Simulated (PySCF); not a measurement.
**C$_{3}$H$_{9}$NSi: geometry relaxation**

- system: C$_{3}$H$_{9}$NSi, SMILES C[C@@H]1CN1[SiH3]
- method: PBE0-D3(BJ)/def2-SVP geometry optimisation from the GFN2-xTB point and Hessian, gas phase (PySCF 2.14.0)

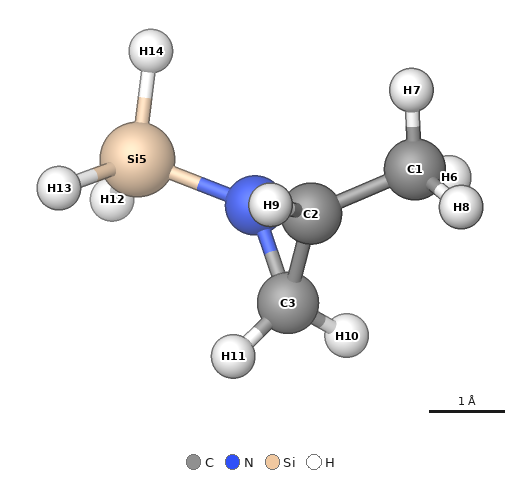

The structure as given in the input (ball-and-stick view, seen at a tilt; atoms are numbered from 1 in the order of the input). Bond lengths as drawn: C–C 1.48 to 1.51 Å, C–H 1.08 to 1.09 Å, C–N 1.43 Å, H–Si 1.46 to 1.47 Å and N–Si 1.71 Å.

Input file
```
{"job": {"xc": "PBE0", "basis": "def2-SVP", "kind": "refine"}, "charge": 0, "multiplicity": 1}
C     -1.825238    -0.809413     0.096987
C     -0.761003     0.253017    -0.018185
C      0.010424     0.423583    -1.266921
N      0.599460    -0.184893    -0.110343
Si     1.987110     0.238406     0.802828
H     -1.533474    -1.688418    -0.471340
H     -1.956993    -1.097050     1.137892
H     -2.773829    -0.435977    -0.284588
H     -0.961816     1.148013     0.569280
H     -0.182656    -0.244128    -2.098686
H      0.336772     1.415430    -1.561422
H      3.105397    -0.214863    -0.020078
H      2.159065     1.669754     1.105014
H      1.817905    -0.498825     2.052346
```

The first line tells a small driver script what to run in PySCF; the rest is the geometry in Å.

Command:
```bash
OMP_NUM_THREADS=1 python <driver script> task.json out
```

What the program printed
```
step      E/eV     max force
  0    -12609.90237   0.6939
  1    -12609.99120   0.2159
  2    -12610.00122   0.2387
  3    -12610.00095   0.1139
  4    -12610.00350   0.0436
  5    -12610.00407   0.0225
  6    -12610.00415   0.0234
  7    -12610.00419   0.0083
```

Trajectory as extended XYZ (Å, eV, eV/Å), 8 frames, from step=0 to step=7
```
14
Properties=species:S:1:pos:R:3:forces:R:3 step=0 energy=-12609.90237
C    -1.8252   -0.8094    0.0970    0.3930   0.4910  -0.0250
C    -0.7610    0.2530   -0.0182   -0.3660  -0.4860  -0.0220
C     0.0104    0.4236   -1.2669    0.1410  -0.0060   0.1100
N     0.5995   -0.1849   -0.1103   -0.2760  -0.1590  -0.1760
Si    1.9871    0.2384    0.8028   -0.2700  -0.1930  -0.1840
H    -1.5335   -1.6884   -0.4713    0.1000  -0.3710  -0.2220
H    -1.9570   -1.0970    1.1379   -0.1010  -0.1720   0.4070
H    -2.7738   -0.4360   -0.2846   -0.4240   0.1040  -0.1090
H    -0.9618    1.1480    0.5693   -0.0370   0.4150   0.1400
H    -0.1827   -0.2441   -2.0987   -0.1470  -0.2740  -0.3990
H     0.3368    1.4154   -1.5614    0.0780   0.4890  -0.1050
H     3.1054   -0.2149   -0.0201    0.6570  -0.1620  -0.1370
H     2.1591    1.6698    1.1050    0.0530   0.5840   0.1100
H     1.8179   -0.4988    2.0523    0.2010  -0.2580   0.6120
14
Properties=species:S:1:pos:R:3:forces:R:3 step=1 energy=-12609.99120
C    -1.8430   -0.8046    0.0911    0.1160   0.1300  -0.0190
C    -0.7633    0.2360   -0.0240   -0.1470  -0.1320   0.0200
C     0.0147    0.4182   -1.2719    0.0560   0.0020  -0.0010
N     0.5963   -0.2218   -0.1241   -0.0920  -0.1690  -0.0590
Si    1.9851    0.2242    0.7981   -0.0210  -0.0070  -0.0160
H    -1.5941   -1.6760   -0.5258    0.0130  -0.0980  -0.0570
H    -1.9452   -1.1389    1.1309   -0.0370  -0.0640   0.1170
H    -2.8092   -0.3999   -0.2370   -0.1190   0.0240  -0.0160
H    -0.9441    1.1420    0.5681   -0.0010   0.1530   0.0460
H    -0.1928   -0.2306   -2.1257   -0.0570  -0.1020  -0.1580
H     0.3435    1.4246   -1.5451    0.0350   0.1980  -0.0240
H     3.1804   -0.2220    0.0457    0.2020  -0.0440  -0.0580
H     2.1015    1.6929    1.0489    0.0160   0.1930   0.0300
H     1.8914   -0.4694    2.1035    0.0360  -0.0830   0.1960
14
Properties=species:S:1:pos:R:3:forces:R:3 step=2 energy=-12610.00122
C    -1.8554   -0.8031    0.0843   -0.0900  -0.0950  -0.0310
C    -0.7507    0.2115   -0.0199   -0.0330  -0.0040  -0.0060
C     0.0272    0.4072   -1.2683    0.0090   0.0060  -0.0330
N     0.6026   -0.2792   -0.1366   -0.0420  -0.0310  -0.0230
Si    1.9805    0.2260    0.7928    0.0490   0.0390   0.0290
H    -1.6620   -1.6544   -0.5959   -0.0480   0.1750   0.1550
H    -1.9210   -1.1964    1.1154   -0.0290   0.0350  -0.1480
H    -2.8321   -0.3497   -0.1765    0.1860  -0.1110   0.0580
H    -0.9021    1.1168    0.5897   -0.0020   0.0050   0.0000
H    -0.2028   -0.2128   -2.1447    0.0090   0.0060   0.0160
H     0.3727    1.4218   -1.5111    0.0040   0.0070  -0.0010
H     3.2167   -0.2261    0.0882   -0.0110   0.0250   0.0150
H     2.0494    1.7226    0.9739    0.0000  -0.0630  -0.0090
H     1.8980   -0.4096    2.1414   -0.0030   0.0060  -0.0210
14
Properties=species:S:1:pos:R:3:forces:R:3 step=3 energy=-12610.00095
C    -1.8613   -0.7960    0.0894    0.0770   0.0560   0.0120
C    -0.7482    0.2091   -0.0172    0.0260   0.0400   0.0070
C     0.0271    0.4052   -1.2690   -0.0210  -0.0190  -0.0200
N     0.6019   -0.2963   -0.1431    0.0120   0.0730  -0.0200
Si    1.9825    0.2175    0.7861    0.0490   0.0380   0.0160
H    -1.6331   -1.6799   -0.5180    0.0280  -0.0740  -0.0770
H    -1.9933   -1.1285    1.1279    0.0100  -0.0200   0.0900
H    -2.8149   -0.3706   -0.2504   -0.0890   0.0640  -0.0310
H    -0.8858    1.1184    0.5938   -0.0010  -0.0720  -0.0300
H    -0.2137   -0.2064   -2.1516    0.0420   0.0490   0.0880
H     0.3776    1.4229   -1.5035   -0.0170  -0.0830   0.0060
H     3.2342   -0.1734    0.0643   -0.0930   0.0150   0.0180
H     2.0123    1.7123    1.0061   -0.0100  -0.0980  -0.0100
H     1.9359   -0.4600    2.1179   -0.0130   0.0310  -0.0490
14
Properties=species:S:1:pos:R:3:forces:R:3 step=4 energy=-12610.00350
C    -1.8558   -0.7947    0.0922    0.0120   0.0140  -0.0070
C    -0.7540    0.2199   -0.0262    0.0000   0.0040   0.0100
C     0.0270    0.4022   -1.2758    0.0010   0.0080   0.0170
N     0.5995   -0.2710   -0.1364    0.0110  -0.0130   0.0050
Si    1.9814    0.2210    0.7950   -0.0070  -0.0130  -0.0090
H    -1.6350   -1.6696   -0.5338    0.0050  -0.0330  -0.0280
H    -1.9601   -1.1404    1.1314    0.0050  -0.0100   0.0340
H    -2.8211   -0.3693   -0.2206   -0.0300   0.0210  -0.0100
H    -0.9061    1.1335    0.5704    0.0020   0.0060   0.0040
H    -0.1972   -0.2286   -2.1440   -0.0120  -0.0180  -0.0330
H     0.3703    1.4146   -1.5291    0.0040   0.0160  -0.0040
H     3.2159   -0.1694    0.0552    0.0090  -0.0110  -0.0060
H     2.0305    1.7028    1.0433   -0.0070   0.0360   0.0040
H     1.9259   -0.4764    2.1112    0.0070  -0.0070   0.0230
14
Properties=species:S:1:pos:R:3:forces:R:3 step=5 energy=-12610.00407
C    -1.8576   -0.7957    0.0890   -0.0040  -0.0070  -0.0050
C    -0.7509    0.2151   -0.0227   -0.0070  -0.0090  -0.0050
C     0.0290    0.4012   -1.2722    0.0040  -0.0020  -0.0020
N     0.6013   -0.2802   -0.1362   -0.0050  -0.0090   0.0060
Si    1.9811    0.2227    0.7940   -0.0160   0.0060   0.0040
H    -1.6476   -1.6643   -0.5529   -0.0050   0.0190   0.0110
H    -1.9541   -1.1557    1.1254   -0.0030   0.0000  -0.0100
H    -2.8235   -0.3578   -0.2102    0.0170  -0.0100   0.0090
H    -0.8994    1.1255    0.5796    0.0000   0.0070   0.0030
H    -0.1994   -0.2244   -2.1443   -0.0010  -0.0010  -0.0030
H     0.3761    1.4137   -1.5211    0.0020   0.0080   0.0000
H     3.2159   -0.1793    0.0616    0.0180   0.0020  -0.0050
H     2.0227    1.7105    1.0214    0.0030  -0.0040  -0.0010
H     1.9274   -0.4567    2.1212   -0.0020   0.0010  -0.0010
14
Properties=species:S:1:pos:R:3:forces:R:3 step=6 energy=-12610.00415
C    -1.8580   -0.7950    0.0895   -0.0090  -0.0100  -0.0030
C    -0.7501    0.2142   -0.0234    0.0000   0.0010   0.0020
C     0.0300    0.3996   -1.2729    0.0000   0.0000  -0.0040
N     0.6014   -0.2840   -0.1375    0.0020   0.0020  -0.0020
Si    1.9798    0.2226    0.7937    0.0070   0.0030  -0.0030
H    -1.6519   -1.6616   -0.5562   -0.0070   0.0170   0.0130
H    -1.9509   -1.1584    1.1252   -0.0010   0.0030  -0.0160
H    -2.8246   -0.3548   -0.2040    0.0200  -0.0100   0.0070
H    -0.8963    1.1251    0.5794    0.0000  -0.0030  -0.0010
H    -0.2000   -0.2247   -2.1458    0.0020   0.0020   0.0040
H     0.3788    1.4122   -1.5207   -0.0010  -0.0020   0.0000
H     3.2198   -0.1748    0.0645   -0.0100   0.0020   0.0040
H     2.0183    1.7106    1.0203   -0.0020  -0.0050  -0.0020
H     1.9249   -0.4563    2.1209    0.0000   0.0010   0.0010
14
Properties=species:S:1:pos:R:3:forces:R:3 step=7 energy=-12610.00419
C    -1.8574   -0.7959    0.0892   -0.0030  -0.0050   0.0030
C    -0.7503    0.2139   -0.0229    0.0040   0.0030   0.0010
C     0.0296    0.4011   -1.2724    0.0000   0.0010  -0.0010
N     0.6013   -0.2840   -0.1379    0.0000   0.0030  -0.0010
Si    1.9797    0.2224    0.7932    0.0060   0.0000   0.0010
H    -1.6514   -1.6611   -0.5576   -0.0030   0.0040   0.0030
H    -1.9499   -1.1611    1.1241    0.0010   0.0020  -0.0080
H    -2.8240   -0.3560   -0.2030    0.0040  -0.0020   0.0020
H    -0.8964    1.1240    0.5810    0.0000  -0.0030  -0.0010
H    -0.2004   -0.2220   -2.1463    0.0020   0.0020   0.0040
H     0.3781    1.4142   -1.5188   -0.0010  -0.0060   0.0010
H     3.2191   -0.1808    0.0667   -0.0060   0.0020   0.0030
H     2.0211    1.7110    1.0142   -0.0010  -0.0020  -0.0010
H     1.9221   -0.4510    2.1234   -0.0010   0.0010  -0.0040
```

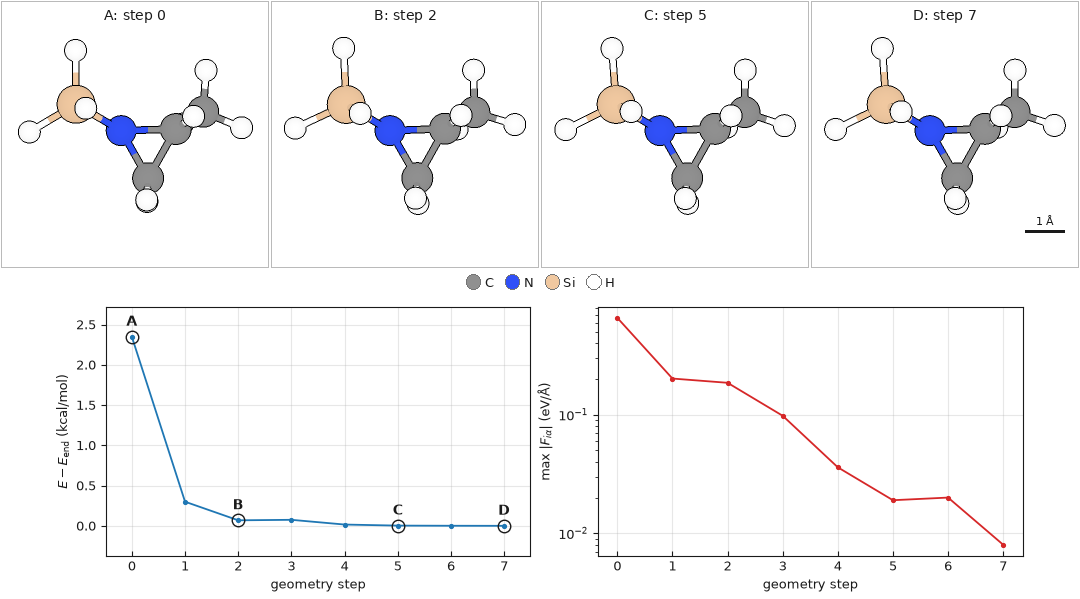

Frames of the relaxation (ball-and-stick view, seen at a tilt) above the curves, on which the letters mark them (steps are counted from 0).

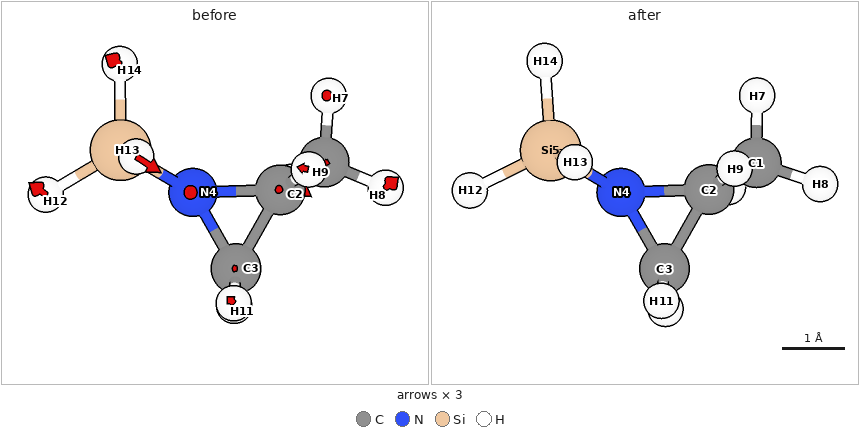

Before (left) and after (right) the relaxation, at one scale (ball-and-stick view, seen at a tilt). The red arrows give the displacements, magnified 3 times. The energy falls by 2.35 kcal/mol in 7 geometry steps. Largest force component: 0.66 eV/Å at the start, 0.008 eV/Å at the end. The largest move after the best rigid fit is that of H13, 0.17 Å. By element the largest moves are H 0.17 Å, N 0.10 Å, C 0.04 Å, Si 0.02 Å. Distances before and after: Si5–H13 1.473 → 1.505 Å, Si5–H12 1.461 → 1.492 Å, N4–Si5 1.714 → 1.739 Å, C3–H10 1.084 → 1.098 Å. Among the angles that change: N4–Si5–H14 103.7° → 108.4°, N4–Si5–H12 104.1° → 108.6°, C2–N4–Si5 131.2° → 126.8°. (Atoms are counted from 1 in the order of the input.)

Summary

| quantity | value |
| --- | --- |
| outcome | converged |
| total energy | −463.409110 hartree |
| hardware | 1 CPU thread, shared host |
| wall time | 47 s |
| peak memory | 0.56 GiB |

Hardware used: one thread of Arm Neoverse V2. The machine was shared with other jobs.
